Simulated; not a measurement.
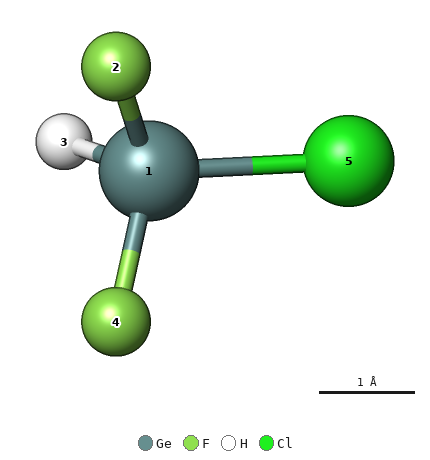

*The structure as given in the input (ball-and-stick view, seen at a tilt; atoms are numbered from 1 in the order of the input). Sticks mark near contacts.*

Bond lengths as drawn: Cl–Ge 2.14 Å, F–Ge 1.74 Å and Ge–H 1.54 Å.

## GeHClF₂: molecular dynamics (part 1 of 3)

System: GeHClF₂.
Method: RKS PBE-D4/def2-SVP.

It belongs to a series of runs on one base structure; here: dynamics from the start. Figures and captions count atoms from 1; the log counts them from 0 in places.

## Input
```yaml
crystal:
  periodic: [false, false, false]
  atoms:
    - { symbol: Ge, position_ang: [0.034694, -0.044663, -0.039186] }
    - { symbol: F, position_ang: [-0.026118, -0.014144, 1.698701] }
    - { symbol: H, position_ang: [1.492796, 0.010303, -0.520835] }
    - { symbol: F, position_ang: [-0.826314, 1.372001, -0.565013] }
    - { symbol: Cl, position_ang: [-1.050358, -1.764097, -0.708566] }
basis:
  gaussian: { orbitals: def2-SVP }
hamiltonian:
  xc: pbe
  dispersion: d4
md:
  timestep: 0.25
  n_steps: 100
  ensemble: nvt_langevin
  temperature: 700.0
  initial_velocities: maxwell_boltzmann
  seed: 747406
  friction: 0.02
```

Machine: 2 threads of Arm Neoverse V2, 24 GiB of memory available, shared host.

Run as:
```bash
dft run input.yaml --threads 2 --pin off --max-ram 3072MiB --backend cpu --events-out ev --progress --plain --runs-dir out
```

## Output
```
Engine: dft, aarch64-unknown-linux-gnu
Functional definition: PBE
  parameter kappa = 0.804
  parameter beta = 0.06672455060314922
  exchange = pbe_x(kappa = kappa, mu = beta*pi^2/3)
  correlation = pbe_c(beta = beta)
900 factors; their error is unknown
mean field evaluation 1: about -74456.0874 eV, gradient 5.0e1 eV
mean field evaluation 2: about -74436.3657 eV, gradient 1.2e2 eV
mean field evaluation 4: about -74459.7465 eV, gradient 4.9e0 eV
mean field evaluation 8: about -74459.7276 eV, gradient 7.8e-2 eV
mean field -74459.72761959 eV, -2736.3445194039 hartree, gradient 7.1e-5 eV, S^2 0.000000; 0 other end points of the search recorded, 0 dependent functions left out
the calculation of the forces begins
reference -74459.72764667 eV, -2736.3445203991 hartree; 34, 34 occupied and 49, 49 virtual orbitals, 900 factors
md step     0: t =     0.00 fs  T =   560.0 K  F+E_penalty+E_count = -74459.82976256 eV  E_kin = 0.361928 eV  (25 SCF iters)
these checks for a lower state are left out or cut short: starts, cluster_reference, orbital_swaps, neighbouring_geometries, increment
900 factors; their error is unknown
mean field evaluation 16: about -74459.7891 eV, gradient 3.2e-1 eV
mean field -74459.72713560 eV, -2736.3445016177 hartree, gradient 2.5e-5 eV, S^2 0.000000; 0 other end points of the search recorded, 0 dependent functions left out
the calculation of the forces begins
reference -74459.72716267 eV, -2736.3445026124 hartree; 34, 34 occupied and 49, 49 virtual orbitals, 900 factors
md step     1: t =     0.25 fs  T =   548.0 K  F+E_penalty+E_count = -74459.82929796 eV  E_kin = 0.354204 eV  (27 SCF iters)
[... from here on the SCF iterations and repeated set-up lines of each step are left out, up to the last step ...]
md step     2: t =     0.50 fs  T =   546.1 K  F+E_penalty+E_count = -74459.82782265 eV  E_kin = 0.352932 eV  (26 SCF iters)
md step     3: t =     0.75 fs  T =   482.5 K  F+E_penalty+E_count = -74459.82542458 eV  E_kin = 0.311844 eV  (27 SCF iters)
md step     4: t =     1.00 fs  T =   510.7 K  F+E_penalty+E_count = -74459.82231997 eV  E_kin = 0.330075 eV  (27 SCF iters)
md step     5: t =     1.25 fs  T =   563.7 K  F+E_penalty+E_count = -74459.81843401 eV  E_kin = 0.364315 eV  (27 SCF iters)
md step     6: t =     1.50 fs  T =   561.7 K  F+E_penalty+E_count = -74459.81365175 eV  E_kin = 0.363022 eV  (26 SCF iters)
md step     7: t =     1.75 fs  T =   570.7 K  F+E_penalty+E_count = -74459.80830758 eV  E_kin = 0.368869 eV  (27 SCF iters)
md step     8: t =     2.00 fs  T =   628.9 K  F+E_penalty+E_count = -74459.80249761 eV  E_kin = 0.406490 eV  (27 SCF iters)
md step     9: t =     2.25 fs  T =   603.4 K  F+E_penalty+E_count = -74459.79626613 eV  E_kin = 0.389980 eV  (26 SCF iters)
md step    10: t =     2.50 fs  T =   646.5 K  F+E_penalty+E_count = -74459.79035199 eV  E_kin = 0.417822 eV  (26 SCF iters)
md step    11: t =     2.75 fs  T =   675.6 K  F+E_penalty+E_count = -74459.78490067 eV  E_kin = 0.436615 eV  (26 SCF iters)
md step    12: t =     3.00 fs  T =   659.0 K  F+E_penalty+E_count = -74459.78000159 eV  E_kin = 0.425885 eV  (27 SCF iters)
md step    13: t =     3.25 fs  T =   581.8 K  F+E_penalty+E_count = -74459.77598138 eV  E_kin = 0.376042 eV  (23 SCF iters)
md step    14: t =     3.50 fs  T =   641.3 K  F+E_penalty+E_count = -74459.77242379 eV  E_kin = 0.414465 eV  (23 SCF iters)
md step    15: t =     3.75 fs  T =   629.7 K  F+E_penalty+E_count = -74459.76941953 eV  E_kin = 0.407000 eV  (22 SCF iters)
md step    16: t =     4.00 fs  T =   688.9 K  F+E_penalty+E_count = -74459.76665422 eV  E_kin = 0.445264 eV  (26 SCF iters)
md step    17: t =     4.25 fs  T =   690.1 K  F+E_penalty+E_count = -74459.76431917 eV  E_kin = 0.446037 eV  (26 SCF iters)
md step    18: t =     4.50 fs  T =   656.8 K  F+E_penalty+E_count = -74459.76294380 eV  E_kin = 0.424499 eV  (23 SCF iters)
md step    19: t =     4.75 fs  T =   603.8 K  F+E_penalty+E_count = -74459.76230266 eV  E_kin = 0.390210 eV  (26 SCF iters)
md step    20: t =     5.00 fs  T =   614.7 K  F+E_penalty+E_count = -74459.76145838 eV  E_kin = 0.397288 eV  (23 SCF iters)
md step    21: t =     5.25 fs  T =   625.2 K  F+E_penalty+E_count = -74459.76016921 eV  E_kin = 0.404078 eV  (27 SCF iters)
md step    22: t =     5.50 fs  T =   585.3 K  F+E_penalty+E_count = -74459.75958475 eV  E_kin = 0.378254 eV  (27 SCF iters)
md step    23: t =     5.75 fs  T =   548.2 K  F+E_penalty+E_count = -74459.75941591 eV  E_kin = 0.354308 eV  (27 SCF iters)
md step    24: t =     6.00 fs  T =   585.1 K  F+E_penalty+E_count = -74459.75913329 eV  E_kin = 0.378149 eV  (26 SCF iters)
md step    25: t =     6.25 fs  T =   579.0 K  F+E_penalty+E_count = -74459.75900389 eV  E_kin = 0.374194 eV  (26 SCF iters)
md step    26: t =     6.50 fs  T =   578.3 K  F+E_penalty+E_count = -74459.75924569 eV  E_kin = 0.373765 eV  (27 SCF iters)
md step    27: t =     6.75 fs  T =   608.8 K  F+E_penalty+E_count = -74459.75987837 eV  E_kin = 0.393442 eV  (23 SCF iters)
md step    28: t =     7.00 fs  T =   601.7 K  F+E_penalty+E_count = -74459.76060746 eV  E_kin = 0.388890 eV  (23 SCF iters)
md step    29: t =     7.25 fs  T =   588.3 K  F+E_penalty+E_count = -74459.76107494 eV  E_kin = 0.380205 eV  (23 SCF iters)
md step    30: t =     7.50 fs  T =   615.9 K  F+E_penalty+E_count = -74459.76112312 eV  E_kin = 0.398027 eV  (27 SCF iters)
md step    31: t =     7.75 fs  T =   556.5 K  F+E_penalty+E_count = -74459.76072669 eV  E_kin = 0.359696 eV  (27 SCF iters)
md step    32: t =     8.00 fs  T =   496.2 K  F+E_penalty+E_count = -74459.76006668 eV  E_kin = 0.320664 eV  (27 SCF iters)
md step    33: t =     8.25 fs  T =   484.2 K  F+E_penalty+E_count = -74459.75901559 eV  E_kin = 0.312934 eV  (27 SCF iters)
md step    34: t =     8.50 fs  T =   504.0 K  F+E_penalty+E_count = -74459.75719123 eV  E_kin = 0.325759 eV  (26 SCF iters)
md step    35: t =     8.75 fs  T =   512.7 K  F+E_penalty+E_count = -74459.75463736 eV  E_kin = 0.331370 eV  (28 SCF iters)
md step    36: t =     9.00 fs  T =   519.8 K  F+E_penalty+E_count = -74459.75161904 eV  E_kin = 0.335936 eV  (28 SCF iters)
md step    37: t =     9.25 fs  T =   532.2 K  F+E_penalty+E_count = -74459.74786432 eV  E_kin = 0.343943 eV  (28 SCF iters)
md step    38: t =     9.50 fs  T =   538.3 K  F+E_penalty+E_count = -74459.74313251 eV  E_kin = 0.347888 eV  (27 SCF iters)
md step    39: t =     9.75 fs  T =   517.7 K  F+E_penalty+E_count = -74459.73728592 eV  E_kin = 0.334585 eV  (25 SCF iters)
md step    40: t =    10.00 fs  T =   519.3 K  F+E_penalty+E_count = -74459.73040489 eV  E_kin = 0.335592 eV  (28 SCF iters)
md step    41: t =    10.25 fs  T =   505.4 K  F+E_penalty+E_count = -74459.72298689 eV  E_kin = 0.326626 eV  (27 SCF iters)
md step    42: t =    10.50 fs  T =   492.1 K  F+E_penalty+E_count = -74459.71514303 eV  E_kin = 0.318049 eV  (28 SCF iters)
md step    43: t =    10.75 fs  T =   480.5 K  F+E_penalty+E_count = -74459.70729948 eV  E_kin = 0.310565 eV  (27 SCF iters)
md step    44: t =    11.00 fs  T =   442.7 K  F+E_penalty+E_count = -74459.69981457 eV  E_kin = 0.286145 eV  (28 SCF iters)
md step    45: t =    11.25 fs  T =   433.7 K  F+E_penalty+E_count = -74459.69263333 eV  E_kin = 0.280278 eV  (24 SCF iters)
md step    46: t =    11.50 fs  T =   420.6 K  F+E_penalty+E_count = -74459.68608054 eV  E_kin = 0.271807 eV  (21 SCF iters)
md step    47: t =    11.75 fs  T =   442.2 K  F+E_penalty+E_count = -74459.67999378 eV  E_kin = 0.285788 eV  (21 SCF iters)
md step    48: t =    12.00 fs  T =   454.1 K  F+E_penalty+E_count = -74459.67447979 eV  E_kin = 0.293483 eV  (20 SCF iters)
md step    49: t =    12.25 fs  T =   405.5 K  F+E_penalty+E_count = -74459.66993182 eV  E_kin = 0.262086 eV  (20 SCF iters)
md step    50: t =    12.50 fs  T =   362.0 K  F+E_penalty+E_count = -74459.66675034 eV  E_kin = 0.233986 eV  (20 SCF iters)
md step    51: t =    12.75 fs  T =   354.0 K  F+E_penalty+E_count = -74459.66460610 eV  E_kin = 0.228813 eV  (20 SCF iters)
md step    52: t =    13.00 fs  T =   336.0 K  F+E_penalty+E_count = -74459.66243004 eV  E_kin = 0.217185 eV  (19 SCF iters)
md step    53: t =    13.25 fs  T =   336.5 K  F+E_penalty+E_count = -74459.66117255 eV  E_kin = 0.217456 eV  (19 SCF iters)
md step    54: t =    13.50 fs  T =   330.6 K  F+E_penalty+E_count = -74459.66149021 eV  E_kin = 0.213681 eV  (20 SCF iters)
md step    55: t =    13.75 fs  T =   340.8 K  F+E_penalty+E_count = -74459.66222659 eV  E_kin = 0.220266 eV  (19 SCF iters)
md step    56: t =    14.00 fs  T =   301.4 K  F+E_penalty+E_count = -74459.66333492 eV  E_kin = 0.194827 eV  (20 SCF iters)
md step    57: t =    14.25 fs  T =   274.8 K  F+E_penalty+E_count = -74459.66559206 eV  E_kin = 0.177582 eV  (20 SCF iters)
md step    58: t =    14.50 fs  T =   307.6 K  F+E_penalty+E_count = -74459.66868133 eV  E_kin = 0.198771 eV  (19 SCF iters)
md step    59: t =    14.75 fs  T =   351.1 K  F+E_penalty+E_count = -74459.67270322 eV  E_kin = 0.226925 eV  (20 SCF iters)
md step    60: t =    15.00 fs  T =   337.5 K  F+E_penalty+E_count = -74459.67689278 eV  E_kin = 0.218143 eV  (19 SCF iters)
md step    61: t =    15.25 fs  T =   296.1 K  F+E_penalty+E_count = -74459.68038682 eV  E_kin = 0.191365 eV  (20 SCF iters)
md step    62: t =    15.50 fs  T =   309.1 K  F+E_penalty+E_count = -74459.68364466 eV  E_kin = 0.199741 eV  (19 SCF iters)
md step    63: t =    15.75 fs  T =   333.6 K  F+E_penalty+E_count = -74459.68696997 eV  E_kin = 0.215599 eV  (26 SCF iters)
md step    64: t =    16.00 fs  T =   373.3 K  F+E_penalty+E_count = -74459.69100717 eV  E_kin = 0.241235 eV  (23 SCF iters)
md step    65: t =    16.25 fs  T =   343.3 K  F+E_penalty+E_count = -74459.69497951 eV  E_kin = 0.221873 eV  (23 SCF iters)
md step    66: t =    16.50 fs  T =   355.0 K  F+E_penalty+E_count = -74459.69852519 eV  E_kin = 0.229455 eV  (22 SCF iters)
md step    67: t =    16.75 fs  T =   353.5 K  F+E_penalty+E_count = -74459.70199820 eV  E_kin = 0.228491 eV  (23 SCF iters)
md step    68: t =    17.00 fs  T =   368.9 K  F+E_penalty+E_count = -74459.70508084 eV  E_kin = 0.238434 eV  (23 SCF iters)
md step    69: t =    17.25 fs  T =   370.1 K  F+E_penalty+E_count = -74459.70809360 eV  E_kin = 0.239189 eV  (23 SCF iters)
md step    70: t =    17.50 fs  T =   370.7 K  F+E_penalty+E_count = -74459.71119650 eV  E_kin = 0.239582 eV  (23 SCF iters)
md step    71: t =    17.75 fs  T =   404.9 K  F+E_penalty+E_count = -74459.71377958 eV  E_kin = 0.261674 eV  (26 SCF iters)
md step    72: t =    18.00 fs  T =   420.5 K  F+E_penalty+E_count = -74459.71563769 eV  E_kin = 0.271756 eV  (27 SCF iters)
md step    73: t =    18.25 fs  T =   458.2 K  F+E_penalty+E_count = -74459.71697945 eV  E_kin = 0.296165 eV  (26 SCF iters)
md step    74: t =    18.50 fs  T =   501.3 K  F+E_penalty+E_count = -74459.71769531 eV  E_kin = 0.323960 eV  (27 SCF iters)
md step    75: t =    18.75 fs  T =   470.3 K  F+E_penalty+E_count = -74459.71786004 eV  E_kin = 0.303977 eV  (27 SCF iters)
md step    76: t =    19.00 fs  T =   487.4 K  F+E_penalty+E_count = -74459.71788075 eV  E_kin = 0.314999 eV  (27 SCF iters)
md step    77: t =    19.25 fs  T =   456.7 K  F+E_penalty+E_count = -74459.71778516 eV  E_kin = 0.295137 eV  (26 SCF iters)
md step    78: t =    19.50 fs  T =   460.5 K  F+E_penalty+E_count = -74459.71742668 eV  E_kin = 0.297639 eV  (26 SCF iters)
md step    79: t =    19.75 fs  T =   418.9 K  F+E_penalty+E_count = -74459.71665538 eV  E_kin = 0.270723 eV  (26 SCF iters)
md step    80: t =    20.00 fs  T =   399.1 K  F+E_penalty+E_count = -74459.71564935 eV  E_kin = 0.257949 eV  (27 SCF iters)
md step    81: t =    20.25 fs  T =   410.8 K  F+E_penalty+E_count = -74459.71448633 eV  E_kin = 0.265499 eV  (27 SCF iters)
md step    82: t =    20.50 fs  T =   451.5 K  F+E_penalty+E_count = -74459.71340197 eV  E_kin = 0.291794 eV  (27 SCF iters)
md step    83: t =    20.75 fs  T =   493.2 K  F+E_penalty+E_count = -74459.71248950 eV  E_kin = 0.318740 eV  (27 SCF iters)
md step    84: t =    21.00 fs  T =   478.5 K  F+E_penalty+E_count = -74459.71154956 eV  E_kin = 0.309284 eV  (26 SCF iters)
md step    85: t =    21.25 fs  T =   461.0 K  F+E_penalty+E_count = -74459.71053735 eV  E_kin = 0.297922 eV  (27 SCF iters)
md step    86: t =    21.50 fs  T =   463.4 K  F+E_penalty+E_count = -74459.70982486 eV  E_kin = 0.299477 eV  (23 SCF iters)
md step    87: t =    21.75 fs  T =   493.0 K  F+E_penalty+E_count = -74459.70971851 eV  E_kin = 0.318652 eV  (23 SCF iters)
md step    88: t =    22.00 fs  T =   495.1 K  F+E_penalty+E_count = -74459.70996534 eV  E_kin = 0.320001 eV  (22 SCF iters)
md step    89: t =    22.25 fs  T =   536.2 K  F+E_penalty+E_count = -74459.71013980 eV  E_kin = 0.346544 eV  (22 SCF iters)
md step    90: t =    22.50 fs  T =   583.3 K  F+E_penalty+E_count = -74459.71068208 eV  E_kin = 0.376987 eV  (22 SCF iters)
md step    91: t =    22.75 fs  T =   597.4 K  F+E_penalty+E_count = -74459.71218055 eV  E_kin = 0.386087 eV  (26 SCF iters)
md step    92: t =    23.00 fs  T =   636.2 K  F+E_penalty+E_count = -74459.71384211 eV  E_kin = 0.411190 eV  (26 SCF iters)
md step    93: t =    23.25 fs  T =   666.3 K  F+E_penalty+E_count = -74459.71555116 eV  E_kin = 0.430631 eV  (26 SCF iters)
md step    94: t =    23.50 fs  T =   675.8 K  F+E_penalty+E_count = -74459.71789915 eV  E_kin = 0.436778 eV  (26 SCF iters)
md step    95: t =    23.75 fs  T =   691.4 K  F+E_penalty+E_count = -74459.72023040 eV  E_kin = 0.446867 eV  (25 SCF iters)
md step    96: t =    24.00 fs  T =   619.0 K  F+E_penalty+E_count = -74459.72208405 eV  E_kin = 0.400079 eV  (26 SCF iters)
md step    97: t =    24.25 fs  T =   638.1 K  F+E_penalty+E_count = -74459.72360921 eV  E_kin = 0.412403 eV  (26 SCF iters)
md step    98: t =    24.50 fs  T =   647.0 K  F+E_penalty+E_count = -74459.72465033 eV  E_kin = 0.418183 eV  (26 SCF iters)
md step    99: t =    24.75 fs  T =   635.9 K  F+E_penalty+E_count = -74459.72516117 eV  E_kin = 0.410951 eV  (26 SCF iters)
these checks for a lower state are left out or cut short: starts, cluster_reference, orbital_swaps, neighbouring_geometries, increment
900 factors; their error is unknown
mean field -74459.62277195 eV, -2736.3406663240 hartree, gradient 3.5e-5 eV, S^2 0.000000; 0 other end points of the search recorded, 0 dependent functions left out
the calculation of the forces begins
reference -74459.62279913 eV, -2736.3406673230 hartree; 34, 34 occupied and 49, 49 virtual orbitals, 900 factors
900 factors; their error is unknown
mean field evaluation 608: about -74459.6228 eV, gradient 7.6e-5 eV
mean field -74459.62277195 eV, -2736.3406663240 hartree, gradient 3.5e-5 eV, S^2 0.000000; 1 other end points of the search recorded, 0 dependent functions left out
the calculation of the forces begins
reference -74459.62279913 eV, -2736.3406673230 hartree; 34, 34 occupied and 49, 49 virtual orbitals, 900 factors
md step   100: t =    25.00 fs  T =   661.3 K  F+E_penalty+E_count = -74459.72549838 eV  E_kin = 0.427425 eV  (25 SCF iters)
```

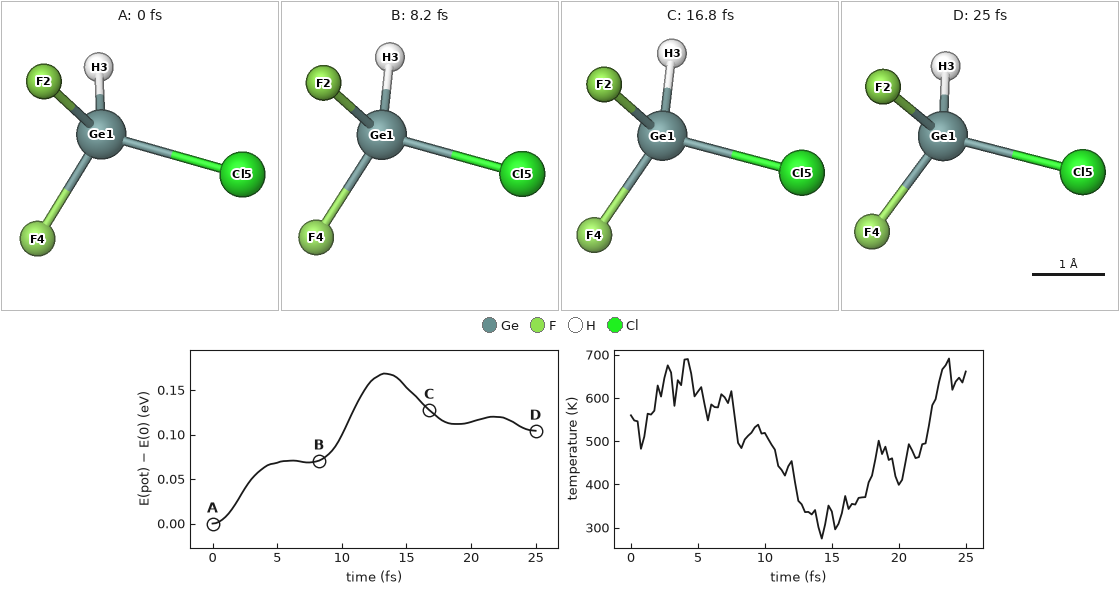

*Frames of the molecular dynamics (ball-and-stick, seen at a tilt) above the curves, on which the letters mark them.*

The trajectory kept here has 101 frames over 25 fs. The temperature starts at 560 K, ranges from 275 to 691 K and averages 449 K over the second half. The potential energy ends 0.104 eV above its first value. After an unweighted best fit of the last frame on the first, the root-mean-square displacement is 0.08 Å.

```
Total energy: -74459.72552557 eV, -2736.3444424500 hartree
Atom 0 at     0.028725    -0.055580    -0.095487 Å, force     1.235520    -1.025731     0.852092 eV/Å
Atom 1 at     0.034040     0.144001     1.629020 Å, force     0.174370    -0.180260     0.248965 eV/Å
Atom 2 at     1.460001    -0.072395    -0.660119 Å, force    -0.047670     0.087577    -0.036987 eV/Å
Atom 3 at    -0.835830     1.325858    -0.512123 Å, force    -1.031854     1.427920    -0.877038 eV/Å
Atom 4 at    -0.993782    -1.860198    -0.520320 Å, force    -0.330366    -0.309506    -0.187032 eV/Å
Dipole moment:     0.309242    -0.126001    -0.289131 e Å
```

## Trajectory as extended XYZ (Å, eV, eV/Å), 77 of the 101 frames kept, from step=0 to step=100
```
5
Properties=species:S:1:pos:R:3:forces:R:3 step=0 time_fs=0.0 energy=-74459.82976 temperature=560.0
Ge    0.0347   -0.0447   -0.0392    0.0030   0.0113   0.0069
F    -0.0261   -0.0141    1.6987   -0.0054   0.0120  -0.0069
H     1.4928    0.0103   -0.5208    0.0012  -0.0081  -0.0056
F    -0.8263    1.3720   -0.5650    0.0019  -0.0004   0.0143
Cl   -1.0504   -1.7641   -0.7086   -0.0007  -0.0147  -0.0087
5
Properties=species:S:1:pos:R:3:forces:R:3 step=1 time_fs=0.2 energy=-74459.82930 temperature=548.0
Ge    0.0345   -0.0445   -0.0399   -0.1052  -0.0171   0.0361
F    -0.0249   -0.0125    1.6972   -0.0068   0.0131   0.0175
H     1.4856    0.0033   -0.5198    0.1214   0.0076  -0.0482
F    -0.8273    1.3716   -0.5642   -0.0015   0.0126   0.0050
Cl   -1.0499   -1.7650   -0.7069   -0.0079  -0.0162  -0.0104
```

Cost: the PBE-D4/def2-SVP dynamics run behind this (5 atoms in its input) took 97 s (wall time) on 2 threads of Arm Neoverse V2. The machine was shared, and the program was a development build.
